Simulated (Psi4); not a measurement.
# [C3H5]+ (SMILES C=C[CH2+]): BHLYP/6-311+G(d,p)

Aim: the vertical singlet–triplet gap of [C3H5]+ at BHLYP/6-311+G**, from 2 runs. 

Program for the calculation: Psi4 1.11.

2 further runs of the same task are left out: 2 set aside as unsound or not needed.

## 1. The molecule

[C3H5]+ has 8 atoms, charge +1, and is taken as a singlet. SMILES: `C=C[CH2+]`. The coordinates come from a GFN2-xTB relaxation. This is one conformer, not always the lowest.

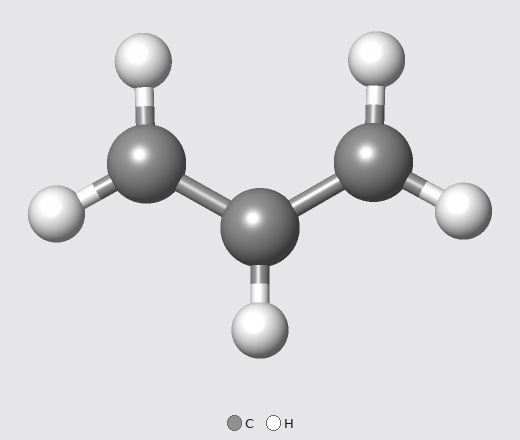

The structure, seen from a chosen angle (carbon grey, hydrogen white).

## 2. Energy and gradient at BHLYP/6-311+G(d,p)

Input file c3h5.py:

```python
import psi4

psi4.set_memory('1600 MB')
psi4.set_num_threads(1)
psi4.core.set_output_file('output.dat', False)

molecule = psi4.geometry("""
1 1
C     -0.431680     0.929200    -0.640040
C      0.288370     0.270730     0.333130
C      0.246320    -1.103190     0.426060
H     -1.045870     0.390100    -1.354500
H     -0.408640     2.010450    -0.726290
H      0.892890     0.839450     1.032560
H     -0.348010    -1.700610    -0.257880
H      0.806630    -1.636120     1.186960
units angstrom
symmetry c1
no_reorient
no_com
""")

options = {'puream': True, 'e_convergence': 1e-09, 'd_convergence': 1e-08, 'scf_type': 'pk', 'dft_radial_points': 99, 'dft_spherical_points': 590}
psi4.set_options(options)

e_tot, wfn = psi4.gradient("bhhlyp/6-311+G**", molecule=molecule, return_wfn=True)
print('gradient / Eh bohr^-1')
print(e_tot.np.round(6))
print(f'energy = {wfn.energy():.10f} Eh')
for k, v in sorted(psi4.core.scalar_variables().items()):
    print(f'{k:45s} {v:18.10f}')
```

The run is started by

```sh
$ python c3h5.py
```

output.dat:

```text
gradient() will perform analytic gradient computation.

   => Loading Basis Set <=

    Name: 6-311+G**
    Role: ORBITAL
    Keyword: BASIS

         ---------------------------------------------------------
                                   SCF
                              RKS Reference
                        1 Threads,   1525 MiB Core
         ---------------------------------------------------------

  ==> Geometry <==

    Molecular point group: c1
    Full point group: C1

    Geometry (in Angstrom), charge = 1, multiplicity = 1:

       Center              X                  Y                   Z               Mass
    ------------   -----------------  -----------------  -----------------  -----------------
         C           -0.431680000000     0.929200000000    -0.640040000000    12.000000000000
         C            0.288370000000     0.270730000000     0.333130000000    12.000000000000
         C            0.246320000000    -1.103190000000     0.426060000000    12.000000000000
         H           -1.045870000000     0.390100000000    -1.354500000000     1.007825032230
         H           -0.408640000000     2.010450000000    -0.726290000000     1.007825032230
         H            0.892890000000     0.839450000000     1.032560000000     1.007825032230
         H           -0.348010000000    -1.700610000000    -0.257880000000     1.007825032230
         H            0.806630000000    -1.636120000000     1.186960000000     1.007825032230

  Running in c1 symmetry.

  Rotational constants: A =      1.70766  B =      0.36094  C =      0.29796 [cm^-1]
  Rotational constants: A =  51194.42755  B =  10820.71269  C =   8932.66098 [MHz]
  Nuclear repulsion =   65.336714178785371

  Charge       = 1
  Multiplicity = 1
  Electrons    = 22
  Nalpha       = 11
  Nbeta        = 11

  ==> Algorithm <==

  SCF Algorithm Type is PK.
  DIIS enabled.
  MOM disabled.
  Fractional occupation disabled.
  Guess Type is SAD.
  Energy threshold   = 1.00e-09
  Density threshold  = 1.00e-08
  Integral threshold = 1.00e-12

  ==> Primary Basis <==

  Basis Set: 6-311+G**
    Blend: 6-311+G**
    Number of shells: 50
    Number of basis functions: 96
    Number of Cartesian functions: 99
    Spherical Harmonics?: true
    Max angular momentum: 2

  ==> DFT Potential <==

   => LibXC <=

    Version 7.1.2

   => Composite Functional: BHANDHLYP <=

    BHandHLYP Hyb-GGA Exchange-Correlation Functional

    Defined through Gaussian implementation.

    Deriv               =              1
    GGA                 =           TRUE
    Meta                =          FALSE

    Exchange Hybrid     =           TRUE
    MP2 Hybrid          =          FALSE

   => Exchange Functionals <=

    0.5000         Becke 88

   => Exact (HF) Exchange <=

    0.5000               HF

   => Correlation Functionals <=

    1.0000   Lee, Yang & Parr

   => LibXC Density Thresholds  <==

    XC_HYB_GGA_XC_BHANDHLYP:  1.00E-15

   => Molecular Quadrature <=

    Radial Scheme          =       TREUTLER
    Pruning Scheme         =           NONE
    Nuclear Scheme         =       TREUTLER

    Blocking Scheme        =         OCTREE
    BS radius alpha        =              1
    Pruning alpha          =              1
    Radial Points          =             99
    Spherical Points       =            590
    Total Points           =         447582
    Total Blocks           =           3186
    Max Points             =            256
    Max Functions          =             96
    Weights Tolerance      =       1.00E-15

  ==> Integral Setup <==

  Using in-core PK algorithm.
   Calculation information:
      Number of atoms:                   8
      Number of AO shells:              50
      Number of primitives:             87
      Number of atomic orbitals:        99
      Number of basis functions:        96

      Integral cutoff                 1.00e-12
      Number of threads:                 1

  Performing in-core PK
  Using 21682992 doubles for integral storage.
  We computed 792353 shell quartets total.
  Whereas there are 813450 unique shell quartets.

  ==> DiskJK: Disk-Based J/K Matrices <==

    J tasked:                  Yes
    K tasked:                  Yes
    wK tasked:                  No
    Memory [MiB]:              648
    Schwarz Cutoff:          1E-12

  Cached 33.3% of DFT collocation blocks in 0.362 [GiB].

  Minimum eigenvalue in the overlap matrix is 1.1238915886E-04.
  Reciprocal condition number of the overlap matrix is 1.3567901127E-05.
    Using symmetric orthogonalization.

  ==> Pre-Iterations <==

  SCF Guess: Superposition of Atomic Densities via on-the-fly atomic UHF (no occupation information).

   -------------------------
    Irrep   Nso     Nmo
   -------------------------
     A         96      96
   -------------------------
    Total      96      96
   -------------------------

  ==> Iterations <==

                        Total Energy        Delta E     RMS |[F,P]|

   @RKS iter SAD:  -116.43722239320790   -1.16437e+02   0.00000e+00
   @RKS iter   1:  -116.83710852016790   -3.99886e-01   4.27954e-03 DIIS/ADIIS
   @RKS iter   2:  -116.87995376758199   -4.28452e-02   2.95251e-03 DIIS/ADIIS
   @RKS iter   3:  -116.92151668516537   -4.15629e-02   4.14523e-04 DIIS/ADIIS
   @RKS iter   4:  -116.92217892953424   -6.62244e-04   1.28203e-04 DIIS/ADIIS
   @RKS iter   5:  -116.92225862494136   -7.96954e-05   1.26307e-05 DIIS
   @RKS iter   6:  -116.92225939942082   -7.74479e-07   2.68469e-06 DIIS
   @RKS iter   7:  -116.92225943360562   -3.41848e-08   1.70996e-06 DIIS
   @RKS iter   8:  -116.92225944796007   -1.43545e-08   4.88803e-07 DIIS
   @RKS iter   9:  -116.92225944932693   -1.36686e-09   5.34488e-08 DIIS
   @RKS iter  10:  -116.92225944935113   -2.42011e-11   5.87053e-09 DIIS
  Energy and wave function converged.

  ==> Post-Iterations <==

   Electrons on quadrature grid:
      Ntotal   =   21.9999998471 ; deviation = -1.529e-07

    Orbital Energies [Eh]
    ---------------------

    Doubly Occupied:

       1A    -10.902151     2A    -10.902003     3A    -10.845655
       4A     -1.186520     5A     -1.045403     6A     -0.904543
       7A     -0.823722     8A     -0.782657     9A     -0.718678
      10A     -0.689176    11A     -0.614452

    Virtual:

      12A     -0.334549    13A     -0.157740    14A     -0.132109
      15A     -0.111219    16A     -0.104993    17A     -0.074005
      18A     -0.073590    19A     -0.062391    20A     -0.058566
      21A     -0.031594    22A     -0.027560    23A     -0.022532
      24A     -0.006059    25A      0.018739    26A      0.022982
      27A      0.056463    28A      0.060865    29A      0.090902
      30A      0.096811    31A      0.156012    32A      0.176519
      33A      0.230855    34A      0.261783    35A      0.328954
      36A      0.353006    37A      0.365839    38A      0.380080
      39A      0.412998    40A      0.450747    41A      0.473430
      42A      0.507371    43A      0.545964    44A      0.551235
      45A      0.606883    46A      0.616634    47A      0.646037
      48A      0.669611    49A      0.707396    50A      0.812816
      51A      0.843250    52A      0.928104    53A      0.947848
      54A      1.206468    55A      1.240742    56A      1.265130
      57A      1.322532    58A      1.380931    59A      1.416346
      60A      1.441993    61A      1.472158    62A      1.510171
      63A      1.582922    64A      1.600309    65A      1.702110
      66A      1.739094    67A      1.755552    68A      1.822485
      69A      1.996133    70A      2.010328    71A      2.031856
      72A      2.047991    73A      2.067854    74A      2.120611
      75A      2.240051    76A      2.393833    77A      2.410202
      78A      2.418806    79A      2.457324    80A      2.543905
      81A      2.563518    82A      2.587437    83A      2.615554
      84A      2.657084    85A      2.756788    86A      2.797342
      87A      3.097968    88A      3.149261    89A      3.340220
      90A      3.569903    91A      3.631588    92A      3.884635
      93A      4.189810    94A     23.866663    95A     24.120999
      96A     24.302660

    Final Occupation by Irrep:
              A
    DOCC [    11 ]
    NA   [    11 ]
    NB   [    11 ]

  @RKS Final Energy:  -116.92225944935113

   => Energetics <=

    Nuclear Repulsion Energy =             65.3367141787853711
    One-Electron Energy =                -279.0536377166566808
    Two-Electron Energy =                 106.0108658416875898
    DFT Exchange-Correlation Energy =      -9.2162017531674163
    Empirical Dispersion Energy =           0.0000000000000000
    VV10 Nonlocal Energy =                  0.0000000000000000
    Total Energy =                       -116.9222594493511309

Computation Completed

Properties will be evaluated at   0.000000,   0.000000,   0.000000 [a0]

Properties computed using the SCF density matrix

 Multipole Moments:

 ------------------------------------------------------------------------------------
     Multipole            Electronic (a.u.)      Nuclear  (a.u.)        Total (a.u.)
 ------------------------------------------------------------------------------------

 L = 1.  Multiply by 2.5417464519 to convert [e a0] to [Debye]
 Dipole X            :         -1.0871833            0.9733223           -0.1138610
 Dipole Y            :         -1.0201533            0.9140794           -0.1060739
 Dipole Z            :         -1.2573186            1.1258043           -0.1315142
 Magnitude           :                                                    0.2037449

 ------------------------------------------------------------------------------------

	total time  =         12 seconds =       0.20 minutes

         ------------------------------------------------------------
                                   SCF GRAD
         ------------------------------------------------------------

  ==> Geometry <==

    Molecular point group: c1
    Full point group: C1

    Geometry (in Angstrom), charge = 1, multiplicity = 1:

       Center              X                  Y                   Z               Mass
    ------------   -----------------  -----------------  -----------------  -----------------
         C           -0.431680000000     0.929200000000    -0.640040000000    12.000000000000
         C            0.288370000000     0.270730000000     0.333130000000    12.000000000000
         C            0.246320000000    -1.103190000000     0.426060000000    12.000000000000
         H           -1.045870000000     0.390100000000    -1.354500000000     1.007825032230
         H           -0.408640000000     2.010450000000    -0.726290000000     1.007825032230
         H            0.892890000000     0.839450000000     1.032560000000     1.007825032230
         H           -0.348010000000    -1.700610000000    -0.257880000000     1.007825032230
         H            0.806630000000    -1.636120000000     1.186960000000     1.007825032230

  Nuclear repulsion =   65.336714178785371

  ==> Basis Set <==

  Basis Set: 6-311+G**
    Blend: 6-311+G**
    Number of shells: 50
    Number of basis functions: 96
    Number of Cartesian functions: 99
    Spherical Harmonics?: true
    Max angular momentum: 2

  ==> DirectJKGrad: Integral-Direct SCF Gradients <==

    Gradient:                    1
    J tasked:                  Yes
    K tasked:                  Yes
    wK tasked:                  No
    Integrals threads:           1
    Schwarz Cutoff:          1E-12

  ==> DFT Potential <==

   => LibXC <=

    Version 7.1.2

   => Composite Functional: BHANDHLYP <=

    BHandHLYP Hyb-GGA Exchange-Correlation Functional

    Defined through Gaussian implementation.

    Deriv               =              1
    GGA                 =           TRUE
    Meta                =          FALSE

    Exchange Hybrid     =           TRUE
    MP2 Hybrid          =          FALSE

   => Exchange Functionals <=

    0.5000         Becke 88

   => Exact (HF) Exchange <=

    0.5000               HF

   => Correlation Functionals <=

    1.0000   Lee, Yang & Parr

   => LibXC Density Thresholds  <==

    XC_HYB_GGA_XC_BHANDHLYP:  1.00E-15

   => Molecular Quadrature <=

    Radial Scheme          =       TREUTLER
    Pruning Scheme         =           NONE
    Nuclear Scheme         =       TREUTLER

    Blocking Scheme        =         OCTREE
    BS radius alpha        =              1
    Pruning alpha          =              1
    Radial Points          =             99
    Spherical Points       =            590
    Total Points           =         447582
    Total Blocks           =           3186
    Max Points             =            256
    Max Functions          =             96
    Weights Tolerance      =       1.00E-15

  -Total Gradient:
     Atom            X                  Y                   Z
    ------   -----------------  -----------------  -----------------
       1       -0.000477984914     0.005390468524    -0.000943669076
       2       -0.002958104060    -0.003159456998    -0.003519292646
       3        0.002500045066    -0.003098710793     0.003486935137
       4       -0.002255810320    -0.001541627814    -0.002715661825
       5       -0.000172054616     0.004030446668    -0.000726990012
       6        0.003355561520     0.003184797372     0.003906282673
       7       -0.001886088623    -0.002394418846    -0.002144439271
       8        0.001894478350    -0.002411458683     0.002656883897

	total time  =          4 seconds =       0.07 minutes
```

Standard output:

```text
gradient / Eh bohr^-1
[[-0.000478  0.00539  -0.000944]
 [-0.002958 -0.003159 -0.003519]
 [ 0.0025   -0.003099  0.003487]
 [-0.002256 -0.001542 -0.002716]
 [-0.000172  0.00403  -0.000727]
 [ 0.003356  0.003185  0.003906]
 [-0.001886 -0.002394 -0.002144]
 [ 0.001894 -0.002411  0.002657]]
energy = -116.9222594494 Eh
CURRENT ENERGY                                   -116.9222594494
CURRENT REFERENCE ENERGY                         -116.9222594494
DD SOLVATION ENERGY                                 0.0000000000
DFT FUNCTIONAL TOTAL ENERGY                      -116.9222594494
DFT TOTAL ENERGY                                 -116.9222594494
DFT VV10 ENERGY                                     0.0000000000
DFT XC ENERGY                                      -9.2162017532
GRID ELECTRONS ALPHA                               10.9999999235
GRID ELECTRONS BETA                                10.9999999235
GRID ELECTRONS TOTAL                               21.9999998471
NUCLEAR REPULSION ENERGY                           65.3367141788
ONE-ELECTRON ENERGY                              -279.0536377167
PCM POLARIZATION ENERGY                             0.0000000000
PE ENERGY                                           0.0000000000
SCF ITERATION ENERGY                             -116.9222594494
SCF ITERATIONS                                     10.0000000000
SCF TOTAL ENERGY                                 -116.9222594494
TWO-ELECTRON ENERGY                               106.0108658417
XC GRID RADIAL POINTS                              99.0000000000
XC GRID SPHERICAL POINTS                          590.0000000000
XC GRID TOTAL POINTS                           447582.0000000000
```

Wall time 17 s (1 thread of Intel Xeon 6975P-C (Granite Rapids), shared host); peak memory 0.77 GiB.

(Part 1 of 2 ends here.)
